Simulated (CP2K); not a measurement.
# C4H5Cl (SMILES Cl[C@H]1[C@H]2C[C@@H]12) at PM3

What is the energy change on altering one bond length of C4H5Cl at PM3? The job is set up through an ASE script.

The results are computed with CP2K 2026.2.

2 further runs of the same task are left out: 2 set aside as unsound or not needed.

**1. The system as given**

C4H5Cl: 10 atoms, total charge 0, spin state singlet. As SMILES, `Cl[C@H]1[C@H]2C[C@@H]12`. The coordinates come from a GFN2-xTB relaxation.

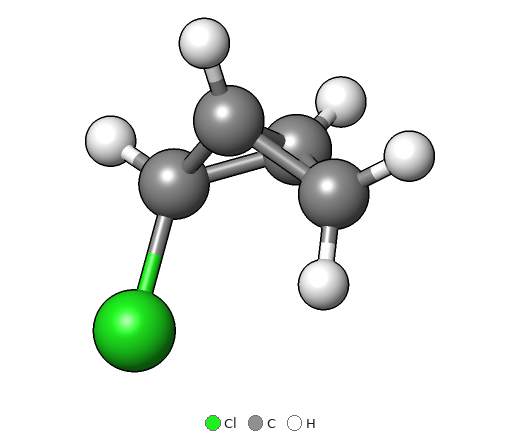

The structure, seen from a chosen angle (chlorine green, carbon grey, hydrogen white).

**2. Energy and forces at PM3**

molecule.xyz reads:

```xyz
10

Cl     1.400590     0.388150    -1.876450
C     -0.176830     0.126560    -1.096680
C     -0.318690    -0.797110     0.057150
C      0.601710    -0.070060     0.986730
C     -0.465750     0.677360     0.251320
H     -0.948380     0.150490    -1.856060
H     -0.944070    -1.651820     0.199620
H      1.632990     0.072170     0.694250
H      0.460650    -0.223710     2.048240
H     -1.242210     1.327970     0.591890
```

cp2k_ase.py reads:

```python
import numpy as np
from ase.io import read
from ase.calculators.cp2k import CP2K

atoms = read("molecule.xyz")
atoms.set_cell([18.9, 19.0, 19.9])
atoms.center()
template = """
&FORCE_EVAL
  METHOD QS
  &DFT
    &QS
      METHOD PM3
      EPS_DEFAULT 1.0E-10
      &SE
        &COULOMB
          CUTOFF [angstrom] 50
          RC_RANGE [angstrom] 0
        &END COULOMB
        &EXCHANGE
          CUTOFF [angstrom] 50
          RC_RANGE [angstrom] 0
        &END EXCHANGE
      &END SE
    &END QS
    &POISSON
      PERIODIC NONE
      POISSON_SOLVER ANALYTIC
    &END POISSON
    &SCF
      SCF_GUESS ATOMIC
      EPS_SCF 1.0E-06
      MAX_SCF 80
      &DIAGONALIZATION
        ALGORITHM STANDARD
      &END DIAGONALIZATION
      &MIXING
        METHOD DIRECT_P_MIXING
        ALPHA 0.4
      &END MIXING
    &END SCF
    &PRINT
      &MOMENTS
        PERIODIC F
        REFERENCE COM
        MAX_MOMENT 1
      &END MOMENTS
      &MO ON
        ENERGIES T
        OCCUPATION_NUMBERS T
        NDIGITS 6
        &EACH
          QS_SCF 0
        &END EACH
        ADD_LAST NUMERIC
      &END MO
      &HIRSHFELD OFF
      &END HIRSHFELD
    &END PRINT
  &END DFT
  &SUBSYS
  &END SUBSYS
&END FORCE_EVAL
"""
calculator = CP2K(command="cp2k.psmp -s", label="job", inp=template, basis_set=None, basis_set_file=None, potential_file=None, pseudo_potential=None, xc=None, cutoff=None, max_scf=None, charge=None, uks=False,
            force_eval_method=None, print_level="LOW", poisson_solver=None, stress_tensor=False)
atoms.calc = calculator
e = atoms.get_potential_energy()
f = atoms.get_forces()
print(f"energy = {e:.6f} eV")
print("forces (eV/angstrom):")
for s, v in zip(atoms.get_chemical_symbols(), f):
    print(f"{s:2s} {v[0]:10.5f} {v[1]:10.5f} {v[2]:10.5f}")
```

Started as:

```console
$ OMP_NUM_THREADS=1 python cp2k_ase.py
```

What it wrote:

```text
energy = -864.806927 eV
forces (eV/angstrom):
Cl   -0.40443   -0.08655    0.32744
C     0.58749    0.21508   -1.17129
C    -0.01502    0.19705    0.09565
C    -0.07947   -0.05959    0.38307
C     0.00523   -0.20853    0.04888
H    -0.50644    0.01361   -0.50924
H    -0.14891   -0.65533    0.01155
H     0.68009    0.04567    0.15163
H     0.15104   -0.04991    0.48678
H    -0.26958    0.58850    0.17553
```

job.out, cut to the lines that bear on the results:

```text
CP2K| version string:                                       CP2K version 2026.2
[...]
 GLOBAL| Method name                                                        CP2K
[...]
 GLOBAL| Run type                                                   ENERGY_FORCE
[...]
 *** WARNING in qs_kind_types.F:2264 :: Information provided in the input ***
 *** file regarding BASIS for KIND <Cl> will be ignored!                  ***
 *** WARNING in qs_kind_types.F:2264 :: Information provided in the input ***
 *** file regarding BASIS for KIND <C> will be ignored!                   ***
 *** WARNING in qs_kind_types.F:2264 :: Information provided in the input ***
 *** file regarding BASIS for KIND <H> will be ignored!                   ***
[...]
  *** SCF run converged in    17 steps ***
[...]
 SE_DIPOLE| Moment [Debye]          1.59007446       0.29938656      -1.06350993
 SE_DIPOLE| Derivative [a.u.]       0.00000000       0.00000000       0.00000000
 ENERGY| Total FORCE_EVAL ( QS ) energy [hartree]            -31.781071167644740
[...]
```

Run time: 1.3 s. Hardware: 1 thread of Intel Xeon 6975P-C (Granite Rapids), shared host; peak memory 0.19 GiB.

**3. The distorted shape**

molecule.xyz reads:

```xyz
10

Cl     1.485227     0.480341    -2.513362
C     -0.092193     0.218751    -1.733592
C     -0.234053    -0.704919    -0.579762
C      0.686347     0.022131     0.349818
C     -0.381113     0.769551    -0.385592
H     -0.863743     0.242681    -2.492972
H     -0.859433    -1.559629    -0.437292
H      1.717627     0.164361     0.057338
H      0.460650    -0.223710     2.048240
H     -1.157573     1.420161    -0.045022
```

run.py reads:

```python
import numpy as np
from ase.io import read
from ase.calculators.cp2k import CP2K

atoms = read("molecule.xyz")
atoms.set_cell([18.9, 19.0, 20.6])
atoms.center()
inp = """
&FORCE_EVAL
  METHOD Quickstep
  &DFT
    &QS
      METHOD PM3
      EPS_DEFAULT 1.0E-10
      &SE
        &COULOMB
          CUTOFF [angstrom] 50
          RC_RANGE [angstrom] 0
        &END COULOMB
        &EXCHANGE
          CUTOFF [angstrom] 50
          RC_RANGE [angstrom] 0
        &END EXCHANGE
      &END SE
    &END QS
    ! isolated system
    &POISSON
      PERIODIC NONE
      POISSON_SOLVER ANALYTIC
    &END POISSON
    &SCF
      SCF_GUESS ATOMIC
      EPS_SCF 1.0E-06
      MAX_SCF 80
      &DIAGONALIZATION
        ALGORITHM STANDARD
      &END DIAGONALIZATION
      &MIXING
        METHOD DIRECT_P_MIXING
        ALPHA 0.4
      &END MIXING
    &END SCF
    ! extra output
    &PRINT
      &MOMENTS
        PERIODIC F
        REFERENCE COM
        MAX_MOMENT 1
      &END MOMENTS
      &MO ON
        ENERGIES T
        OCCUPATION_NUMBERS T
        NDIGITS 6
        &EACH
          QS_SCF 0
        &END EACH
        ADD_LAST NUMERIC
      &END MO
      &HIRSHFELD OFF
      &END HIRSHFELD
    &END PRINT
  &END DFT
  &SUBSYS
  &END SUBSYS
&END FORCE_EVAL
"""
cp2k = CP2K(command="cp2k.psmp -s", label="calc", inp=inp, basis_set=None, basis_set_file=None, potential_file=None, pseudo_potential=None, xc=None, cutoff=None, max_scf=None, charge=None, uks=False,
            force_eval_method=None, print_level="LOW", poisson_solver=None, stress_tensor=False)
atoms.calc = cp2k
print("E / eV:", round(atoms.get_potential_energy(), 6))
forces = atoms.get_forces()
print(np.array2string(forces, precision=5, suppress_small=True))
print("largest force / (eV/A): %.4f" % np.linalg.norm(forces, axis=1).max())
```

Started as:

```console
$ OMP_NUM_THREADS=1 python run.py
```

What it wrote:

```text
E / eV: -862.04727
[[-0.38943 -0.08381  0.31816]
 [ 0.60844  0.2078  -1.10088]
 [ 0.13741  0.18126  0.67037]
 [-0.9724  -0.8055   5.37592]
 [ 0.16653 -0.31131  0.61263]
 [-0.51078  0.01252 -0.50408]
 [-0.14789 -0.6488   0.00161]
 [ 0.67985 -0.00639  0.54737]
 [ 0.69581  0.86917 -6.08537]
 [-0.26753  0.58508  0.16427]]
largest force / (eV/A): 6.1864
```

calc.out, cut to the lines that bear on the results:

```text
CP2K| version string:                                       CP2K version 2026.2
[...]
 GLOBAL| Method name                                                        CP2K
[...]
 GLOBAL| Run type                                                   ENERGY_FORCE
[...]
 *** WARNING in qs_kind_types.F:2264 :: Information provided in the input ***
 *** file regarding BASIS for KIND <Cl> will be ignored!                  ***
 *** WARNING in qs_kind_types.F:2264 :: Information provided in the input ***
 *** file regarding BASIS for KIND <C> will be ignored!                   ***
 *** WARNING in qs_kind_types.F:2264 :: Information provided in the input ***
 *** file regarding BASIS for KIND <H> will be ignored!                   ***
[...]
  *** SCF run converged in    17 steps ***
[...]
 SE_DIPOLE| Moment [Debye]          1.57083158       0.29880415      -1.07416738
 SE_DIPOLE| Derivative [a.u.]       0.00000000       0.00000000       0.00000000
 ENERGY| Total FORCE_EVAL ( QS ) energy [hartree]            -31.679655631326355
[...]
```

It took 1.3 s on 1 thread of Intel Xeon 6975P-C (Granite Rapids), shared host; peak memory 0.18 GiB.

**4. Outcome**

Level: PM3.

| quantity | value |
| --- | --- |
| first shape: total energy | -31.78107 Eh |
| first shape: dipole moment | 1.94 D |
| first shape: HOMO energy | -10.33 eV |
| first shape: heat of formation | 66.2 kcal/mol |
| distorted shape: total energy | -31.67966 Eh |
| distorted shape: dipole moment | 1.93 D |
| distorted shape: HOMO energy | -10.35 eV |
| distorted shape: heat of formation | 129.8 kcal/mol |
| energy change with the C4–H9 bond stretched from 1.082 to 1.731 Å | 2.760 eV |

**Reading.** One bond (distorted shape) is far stretched, which a spin-restricted single reference describes badly. With the C4–H9 bond stretched from 1.082 to 1.731 Å the energy rises by 2.76 eV (64 kcal/mol). The first shape isn't relaxed at this level, so the change isn't measured from a minimum. A restricted reference can't describe the breaking bond well at this length.
